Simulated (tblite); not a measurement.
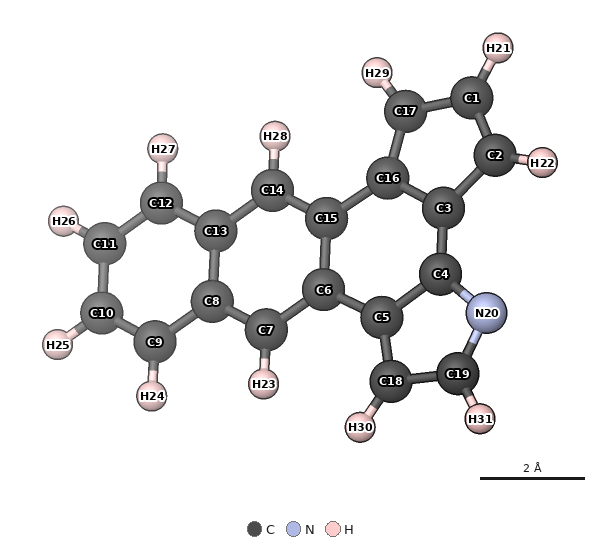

**Figure 1.** The input geometry (ball-and-stick view, seen at a tilt; atoms are numbered from 1 in the order of the input).

## Geometry relaxation, with input and output: C₁₉H₁₁N

The run: geometry relaxation of C₁₉H₁₁N, SMILES C1=Cc2c3c(c4cc5ccccc5cc4c2=C1)=CC=N3. Method and program: GFN2-xTB geometry optimisation, gas phase (tblite 0.8.0).

The input:
```
{"job": {"kind": "relax", "xc": "GFN2-xTB", "basis": "xTB"}, "charge": 0, "multiplicity": 1}
C     -3.503200     2.498500     0.515000
C     -3.983900     1.244900     0.514500
C     -2.830800     0.385400     0.342300
C     -2.737600    -0.937700     0.265400
C     -1.437600    -1.574200     0.085200
C     -0.190500    -0.782100    -0.042900
C      1.070300    -1.369000    -0.226200
C      2.231100    -0.578400    -0.332000
C      3.494400    -1.167200    -0.517100
C      4.633300    -0.374400    -0.624000
C      4.530400     1.010600    -0.554900
C      3.281700     1.606900    -0.371100
C      2.119300     0.828400    -0.254600
C      0.865100     1.420200    -0.079100
C     -0.291500     0.639700     0.033800
C     -1.635100     1.214600     0.233000
C     -2.060700     2.488000     0.336000
C     -1.606400    -2.902400     0.044600
C     -3.057500    -3.011400     0.224700
N     -3.709200    -1.900200     0.354700
H     -4.095400     3.404000     0.630100
H     -5.000700     0.913200     0.634300
H      1.164800    -2.447400    -0.274400
H      3.591900    -2.250600    -0.578000
H      5.608300    -0.837200    -0.766300
H      5.416700     1.628800    -0.635000
H      3.226200     2.696200    -0.317500
H      0.785800     2.504100    -0.018900
H     -1.461400     3.382300     0.296900
H     -0.909700    -3.705500    -0.072600
H     -3.515700    -4.010300     0.235800
```

The first line tells a small driver script what to run in tblite; the rest is the geometry in Å.

Machine: 1 CPU thread, shared host.

Launch command:
```bash
OMP_NUM_THREADS=1 python <driver script> task.json out
```

Log:
```
step      E/eV     max force
  0   -1337.52019    3.075
  1   -1337.71166    0.828
  2   -1337.74927    0.431
  3   -1337.77162    0.328
  4   -1337.78483    0.314
  5   -1337.78991    0.335
  6   -1337.79503    0.243
  7   -1337.79898    0.181
  8   -1337.80168    0.116
  9   -1337.80288    0.091
 10   -1337.80355    0.065
 11   -1337.80410    0.063
 12   -1337.80468    0.053
 13   -1337.80518    0.042
 14   -1337.80553    0.039
 15   -1337.80573    0.031
 16   -1337.80585    0.027
 17   -1337.80596    0.025
 18   -1337.80609    0.028
 19   -1337.80625    0.026
 20   -1337.80642    0.033
 21   -1337.80655    0.028
 22   -1337.80664    0.030
 23   -1337.80673    0.029
 24   -1337.80684    0.024
 25   -1337.80698    0.030
 26   -1337.80712    0.026
 27   -1337.80721    0.018
```

Trajectory as extended XYZ (Å, eV, eV/Å), 7 of the 24 frames kept, from step=0 to step=27:
```
31
Properties=species:S:1:pos:R:3:forces:R:3 step=0 energy=-1337.52019
C    -3.5032    2.4985    0.5150   -0.4230   0.7870   0.0770
C    -3.9839    1.2449    0.5145    0.0790   0.0030   0.0610
C    -2.8308    0.3854    0.3423   -0.2830   0.5660   0.0130
C    -2.7376   -0.9377    0.2654    0.3730  -0.7700   0.0400
C    -1.4376   -1.5742    0.0852    2.6910   1.4450  -0.3570
C    -0.1905   -0.7821   -0.0429    0.0930  -0.6360  -0.0020
C     1.0703   -1.3690   -0.2262   -1.1350   0.3900   0.2090
C     2.2311   -0.5784   -0.3320   -0.0750  -0.6330  -0.0370
C     3.4944   -1.1672   -0.5171    0.9280   0.3070  -0.0910
C     4.6333   -0.3744   -0.6240   -0.4760  -0.8210   0.0080
C     4.5304    1.0106   -0.5549   -0.9460   0.6810   0.1880
C     3.2817    1.6069   -0.3711    1.2290   0.0160  -0.1400
C     2.1193    0.8284   -0.2546    0.2850   0.4000  -0.0860
C     0.8651    1.4202   -0.0791   -1.3780  -0.2560   0.2090
C    -0.2915    0.6397    0.0338   -0.1230   0.6770   0.0490
C    -1.6351    1.2146    0.2330    0.9800  -0.4820  -0.1990
C    -2.0607    2.4880    0.3360    0.0240   0.7520   0.0380
C    -1.6064   -2.9024    0.0446   -1.3340  -0.1000   0.1940
C    -3.0575   -3.0114    0.2247   -0.1260  -1.7020  -0.0790
N    -3.7092   -1.9002    0.3547    0.0330  -0.8170  -0.1010
H    -4.0954    3.4040    0.6301    0.2870  -0.2470  -0.0550
H    -5.0007    0.9132    0.6343    0.2050  -0.0240  -0.0480
H     1.1648   -2.4474   -0.2744   -0.0390   0.1530  -0.0160
H     3.5919   -2.2506   -0.5780   -0.1210   0.3060   0.0310
H     5.6083   -0.8372   -0.7663   -0.2640   0.0940   0.0370
H     5.4167    1.6288   -0.6350   -0.1200  -0.0810  -0.0050
H     3.2262    2.6962   -0.3175   -0.1060  -0.3860  -0.0060
H     0.7858    2.5041   -0.0189    0.0450  -0.3030  -0.0250
H    -1.4614    3.3823    0.2969   -0.0560  -0.0280   0.0120
H    -0.9097   -3.7055   -0.0726   -0.0820  -0.0110   0.0050
H    -3.5157   -4.0103    0.2358   -0.1650   0.7210   0.0740
31
Properties=species:S:1:pos:R:3:forces:R:3 step=4 energy=-1337.78483
C    -3.5040    2.5177    0.5156   -0.0100   0.0540   0.0120
C    -3.9736    1.2559    0.5185    0.0940  -0.1090  -0.0060
C    -2.8286    0.3805    0.3392    0.0170   0.1510   0.0120
C    -2.7080   -0.9578    0.2676   -0.0460  -0.0990  -0.0170
C    -1.3812   -1.5648    0.0743    0.0220   0.0980   0.0190
C    -0.1808   -0.7745   -0.0416   -0.0620  -0.1070   0.0090
C     1.0570   -1.3576   -0.2203   -0.0080   0.0890   0.0140
C     2.2288   -0.5837   -0.3332    0.0240   0.0380  -0.0030
C     3.5032   -1.1623   -0.5175   -0.0240   0.0180  -0.0020
C     4.6228   -0.3806   -0.6239   -0.0550  -0.0510   0.0080
C     4.5175    1.0143   -0.5505   -0.1450   0.0620   0.0230
C     3.2944    1.6070   -0.3720   -0.0520  -0.0300   0.0000
C     2.1186    0.8324   -0.2586   -0.0160   0.0060   0.0040
C     0.8425    1.4105   -0.0738   -0.0270   0.0110   0.0020
C    -0.3044    0.6510    0.0363    0.0400   0.0660   0.0000
C    -1.6276    1.2205    0.2279    0.0410  -0.0670  -0.0250
C    -2.0591    2.5037    0.3367    0.0360   0.1200  -0.0100
C    -1.6245   -2.8978    0.0492    0.0890  -0.1710  -0.0190
C    -3.0473   -3.0588    0.2199   -0.0140   0.0100  -0.0020
N    -3.6854   -1.9384    0.3467    0.1110   0.0460  -0.0060
H    -4.0893    3.4120    0.6291    0.0540   0.0610  -0.0090
H    -4.9852    0.9113    0.6308    0.1080   0.0170  -0.0170
H     1.1549   -2.4335   -0.2747   -0.0870   0.0450   0.0030
H     3.5864   -2.2384   -0.5764   -0.0390  -0.0040   0.0090
H     5.5939   -0.8324   -0.7644   -0.0150  -0.0110  -0.0010
H     5.4066    1.6211   -0.6352    0.0060   0.0010  -0.0010
H     3.2204    2.6839   -0.3174   -0.0460   0.0000   0.0080
H     0.7830    2.4879   -0.0196   -0.0360   0.0080   0.0070
H    -1.4591    3.3927    0.2977    0.0230   0.0710   0.0070
H    -0.9305   -3.6967   -0.0702    0.1680  -0.2640  -0.0350
H    -3.5489   -4.0073    0.2414   -0.1490  -0.0580   0.0180
31
Properties=species:S:1:pos:R:3:forces:R:3 step=8 energy=-1337.80168
C    -3.4988    2.5242    0.5164    0.0730  -0.0270  -0.0130
C    -3.9592    1.2566    0.5192    0.0260   0.0610  -0.0090
C    -2.8180    0.3820    0.3383    0.0390  -0.0170  -0.0100
C    -2.7000   -0.9619    0.2654    0.0570  -0.0500  -0.0050
C    -1.3751   -1.5756    0.0746    0.0100  -0.1150  -0.0080
C    -0.1843   -0.7740   -0.0395   -0.0070   0.0060   0.0040
C     1.0548   -1.3483   -0.2179   -0.0310  -0.0390  -0.0070
C     2.2269   -0.5790   -0.3332   -0.0430  -0.0100   0.0090
C     3.4976   -1.1617   -0.5175   -0.0260  -0.0010   0.0050
C     4.6155   -0.3802   -0.6227   -0.0160   0.0100   0.0010
C     4.5062    1.0159   -0.5483    0.0290  -0.0170  -0.0120
C     3.2850    1.6084   -0.3713    0.0090   0.0350   0.0020
C     2.1128    0.8343   -0.2583   -0.0020   0.0190   0.0080
C     0.8386    1.4119   -0.0731    0.0010   0.0220  -0.0040
C    -0.3056    0.6532    0.0367   -0.0080  -0.0190  -0.0050
C    -1.6231    1.2270    0.2246    0.0070   0.0370   0.0130
C    -2.0528    2.5144    0.3347    0.0260  -0.0390  -0.0030
C    -1.6104   -2.9172    0.0469   -0.0360  -0.0170   0.0020
C    -3.0418   -3.0703    0.2181    0.0190   0.0340   0.0040
N    -3.6718   -1.9438    0.3447   -0.0160  -0.0190  -0.0010
H    -4.0797    3.4231    0.6275    0.0360  -0.0230  -0.0050
H    -4.9674    0.9112    0.6277   -0.0190  -0.0200   0.0070
H     1.1393   -2.4230   -0.2741   -0.0050  -0.0390   0.0000
H     3.5777   -2.2377   -0.5745   -0.0360  -0.0130   0.0050
H     5.5869   -0.8321   -0.7637   -0.0160   0.0110   0.0030
H     5.3996    1.6179   -0.6346   -0.0320   0.0150   0.0080
H     3.2100    2.6839   -0.3158   -0.0390   0.0480   0.0070
H     0.7760    2.4881   -0.0185   -0.0230   0.0400   0.0040
H    -1.4548    3.4068    0.2989    0.0020   0.0010  -0.0010
H    -0.9159   -3.7279   -0.0740   -0.0420   0.0380   0.0070
H    -3.5755   -4.0084    0.2451    0.0640   0.0890  -0.0060
31
Properties=species:S:1:pos:R:3:forces:R:3 step=13 energy=-1337.80518
C    -3.4885    2.5223    0.5144    0.0020   0.0030   0.0000
C    -3.9516    1.2562    0.5170   -0.0050  -0.0060   0.0000
C    -2.8109    0.3793    0.3368    0.0160   0.0220   0.0030
C    -2.6920   -0.9648    0.2648   -0.0270   0.0320  -0.0020
C    -1.3711   -1.5834    0.0737   -0.0080   0.0250   0.0060
C    -0.1849   -0.7770   -0.0394    0.0240   0.0060  -0.0080
C     1.0521   -1.3525   -0.2187    0.0160  -0.0020   0.0010
C     2.2209   -0.5777   -0.3318    0.0090   0.0000  -0.0030
C     3.4905   -1.1611   -0.5162    0.0180   0.0090  -0.0020
C     4.6088   -0.3793   -0.6222   -0.0010   0.0270   0.0020
C     4.5023    1.0175   -0.5487   -0.0100   0.0140   0.0060
C     3.2822    1.6132   -0.3704   -0.0220   0.0010   0.0020
C     2.1106    0.8374   -0.2571   -0.0150  -0.0050  -0.0010
C     0.8369    1.4153   -0.0733   -0.0050  -0.0080   0.0030
C    -0.3039    0.6510    0.0361    0.0140  -0.0250   0.0020
C    -1.6180    1.2257    0.2252    0.0190   0.0220  -0.0060
C    -2.0442    2.5139    0.3339    0.0040  -0.0360  -0.0020
C    -1.6113   -2.9229    0.0467    0.0130   0.0300   0.0010
C    -3.0403   -3.0680    0.2184   -0.0200   0.0040   0.0000
N    -3.6683   -1.9413    0.3441   -0.0290  -0.0010   0.0080
H    -4.0684    3.4213    0.6261    0.0190  -0.0070  -0.0030
H    -4.9607    0.9105    0.6279    0.0170   0.0010  -0.0020
H     1.1352   -2.4285   -0.2742    0.0150   0.0120  -0.0030
H     3.5672   -2.2379   -0.5729   -0.0170   0.0110   0.0040
H     5.5808   -0.8300   -0.7629   -0.0200   0.0020   0.0010
H     5.3945    1.6214   -0.6335   -0.0130  -0.0060  -0.0010
H     3.2009    2.6901   -0.3143   -0.0020  -0.0190   0.0000
H     0.7689    2.4925   -0.0177   -0.0110  -0.0170  -0.0010
H    -1.4510    3.4095    0.2986    0.0240  -0.0200  -0.0030
H    -0.9202   -3.7330   -0.0737    0.0100  -0.0390  -0.0030
H    -3.5737   -4.0019    0.2450   -0.0120  -0.0300   0.0000
31
Properties=species:S:1:pos:R:3:forces:R:3 step=17 energy=-1337.80596
C    -3.4845    2.5215    0.5137    0.0040   0.0130   0.0010
C    -3.9487    1.2562    0.5164    0.0020   0.0010   0.0030
C    -2.8080    0.3802    0.3367   -0.0150  -0.0070   0.0000
C    -2.6925   -0.9635    0.2646    0.0000  -0.0170   0.0010
C    -1.3712   -1.5825    0.0740   -0.0070  -0.0100  -0.0020
C    -0.1831   -0.7784   -0.0401   -0.0120  -0.0140   0.0050
C     1.0537   -1.3539   -0.2189   -0.0070   0.0040   0.0010
C     2.2205   -0.5771   -0.3317   -0.0020   0.0010   0.0000
C     3.4898   -1.1593   -0.5159   -0.0030   0.0040   0.0000
C     4.6066   -0.3762   -0.6218    0.0020  -0.0080   0.0010
C     4.4993    1.0200   -0.5480    0.0000   0.0020   0.0000
C     3.2789    1.6143   -0.3699    0.0030   0.0010  -0.0010
C     2.1088    0.8374   -0.2570    0.0050   0.0020  -0.0010
C     0.8361    1.4148   -0.0730   -0.0010  -0.0060   0.0000
C    -0.3020    0.6484    0.0362   -0.0070   0.0010  -0.0010
C    -1.6145    1.2248    0.2246   -0.0140  -0.0160   0.0010
C    -2.0404    2.5120    0.3335    0.0080   0.0050  -0.0020
C    -1.6115   -2.9220    0.0469   -0.0140  -0.0130   0.0000
C    -3.0419   -3.0670    0.2185   -0.0010  -0.0060   0.0010
N    -3.6698   -1.9402    0.3446    0.0050   0.0030  -0.0020
H    -4.0626    3.4207    0.6252    0.0020   0.0170  -0.0010
H    -4.9572    0.9101    0.6277    0.0040   0.0010  -0.0020
H     1.1371   -2.4295   -0.2749    0.0180   0.0010  -0.0030
H     3.5622   -2.2361   -0.5718    0.0120   0.0030   0.0000
H     5.5768   -0.8287   -0.7625    0.0150   0.0060  -0.0020
H     5.3915    1.6227   -0.6333    0.0000   0.0130   0.0000
H     3.1974    2.6903   -0.3137   -0.0090   0.0080   0.0020
H     0.7650    2.4913   -0.0176   -0.0020  -0.0030   0.0000
H    -1.4461    3.4065    0.2980    0.0240  -0.0040  -0.0020
H    -0.9231   -3.7364   -0.0735   -0.0100   0.0110   0.0020
H    -3.5739   -4.0029    0.2449   -0.0020   0.0070   0.0010
31
Properties=species:S:1:pos:R:3:forces:R:3 step=23 energy=-1337.80673
C    -3.4781    2.5248    0.5132    0.0100   0.0020  -0.0020
C    -3.9456    1.2601    0.5170   -0.0080   0.0070  -0.0030
C    -2.8092    0.3791    0.3369    0.0070   0.0010   0.0010
C    -2.6947   -0.9650    0.2650   -0.0030  -0.0040  -0.0020
C    -1.3740   -1.5859    0.0739    0.0000  -0.0150   0.0020
C    -0.1844   -0.7840   -0.0396    0.0060   0.0020  -0.0050
C     1.0542   -1.3555   -0.2192    0.0090  -0.0050  -0.0010
C     2.2196   -0.5758   -0.3317    0.0110  -0.0080   0.0000
C     3.4898   -1.1564   -0.5156    0.0150   0.0030  -0.0010
C     4.6064   -0.3726   -0.6213    0.0020   0.0170  -0.0020
C     4.4973    1.0241   -0.5474   -0.0030   0.0070  -0.0010
C     3.2760    1.6170   -0.3693   -0.0070  -0.0020   0.0010
C     2.1071    0.8382   -0.2567    0.0020  -0.0080   0.0000
C     0.8331    1.4117   -0.0729    0.0060   0.0000  -0.0010
C    -0.3033    0.6428    0.0361    0.0060   0.0030   0.0000
C    -1.6144    1.2201    0.2242    0.0090   0.0040   0.0000
C    -2.0335    2.5096    0.3322   -0.0030  -0.0010   0.0030
C    -1.6165   -2.9250    0.0472   -0.0040  -0.0020   0.0010
C    -3.0468   -3.0682    0.2192    0.0020  -0.0030  -0.0020
N    -3.6729   -1.9402    0.3451   -0.0070  -0.0110   0.0020
H    -4.0533    3.4268    0.6238    0.0110  -0.0080  -0.0010
H    -4.9533    0.9124    0.6270   -0.0190   0.0210   0.0050
H     1.1468   -2.4302   -0.2771   -0.0130  -0.0080   0.0020
H     3.5639   -2.2333   -0.5712    0.0110   0.0040  -0.0020
H     5.5780   -0.8231   -0.7628   -0.0080   0.0090   0.0030
H     5.3877    1.6300   -0.6329   -0.0030  -0.0040   0.0010
H     3.1902    2.6930   -0.3123    0.0070  -0.0040  -0.0010
H     0.7598    2.4879   -0.0176   -0.0050   0.0020   0.0010
H    -1.4297    3.3984    0.2959   -0.0150  -0.0100   0.0000
H    -0.9285   -3.7392   -0.0729   -0.0040  -0.0010   0.0000
H    -3.5787   -4.0040    0.2454   -0.0090   0.0110   0.0020
31
Properties=species:S:1:pos:R:3:forces:R:3 step=27 energy=-1337.80721
C    -3.4729    2.5260    0.5124   -0.0020  -0.0020   0.0020
C    -3.9454    1.2631    0.5165    0.0060  -0.0070   0.0020
C    -2.8104    0.3780    0.3374   -0.0080  -0.0060  -0.0010
C    -2.6963   -0.9665    0.2654    0.0000  -0.0050  -0.0010
C    -1.3754   -1.5895    0.0742   -0.0020   0.0040  -0.0020
C    -0.1837   -0.7885   -0.0406   -0.0070  -0.0040   0.0030
C     1.0561   -1.3589   -0.2200   -0.0050   0.0030   0.0030
C     2.2210   -0.5771   -0.3314   -0.0030  -0.0050  -0.0030
C     3.4930   -1.1543   -0.5154    0.0000   0.0060  -0.0030
C     4.6069   -0.3669   -0.6217    0.0040  -0.0020   0.0040
C     4.4958    1.0292   -0.5477   -0.0040   0.0010   0.0060
C     3.2734    1.6190   -0.3685    0.0000  -0.0020  -0.0040
C     2.1063    0.8373   -0.2563    0.0050  -0.0060  -0.0040
C     0.8319    1.4097   -0.0733    0.0030  -0.0130   0.0040
C    -0.3030    0.6384    0.0357    0.0030  -0.0040  -0.0010
C    -1.6135    1.2163    0.2245   -0.0040  -0.0140  -0.0010
C    -2.0293    2.5064    0.3322    0.0070  -0.0030  -0.0040
C    -1.6206   -2.9283    0.0476    0.0010   0.0030   0.0000
C    -3.0514   -3.0700    0.2195    0.0050   0.0070   0.0010
N    -3.6756   -1.9412    0.3455    0.0040   0.0080   0.0000
H    -4.0436    3.4303    0.6225   -0.0050   0.0040   0.0010
H    -4.9562    0.9233    0.6281    0.0080   0.0070  -0.0020
H     1.1488   -2.4340   -0.2780   -0.0070   0.0060   0.0010
H     3.5714   -2.2310   -0.5717    0.0040   0.0100   0.0010
H     5.5791   -0.8155   -0.7623    0.0090   0.0030  -0.0030
H     5.3857    1.6358   -0.6324   -0.0050   0.0020  -0.0020
H     3.1870    2.6948   -0.3116   -0.0060  -0.0010   0.0020
H     0.7557    2.4860   -0.0174    0.0040  -0.0130  -0.0020
H    -1.4225    3.3922    0.2946   -0.0060   0.0170   0.0020
H    -0.9325   -3.7425   -0.0726   -0.0070  -0.0050   0.0000
H    -3.5872   -4.0040    0.2465    0.0080   0.0110  -0.0010
```

Results in brief:

```csv
quantity,value
outcome,converged
total energy,−1337.8072 eV
HOMO,−10.04 eV
LUMO,−9.10 eV
point group,Cs
dipole moment,2.79 D
wall time,0.53 s
peak memory,0.18 GiB
```

Hardware: one thread of Arm Neoverse V1. The machine was shared with other jobs.
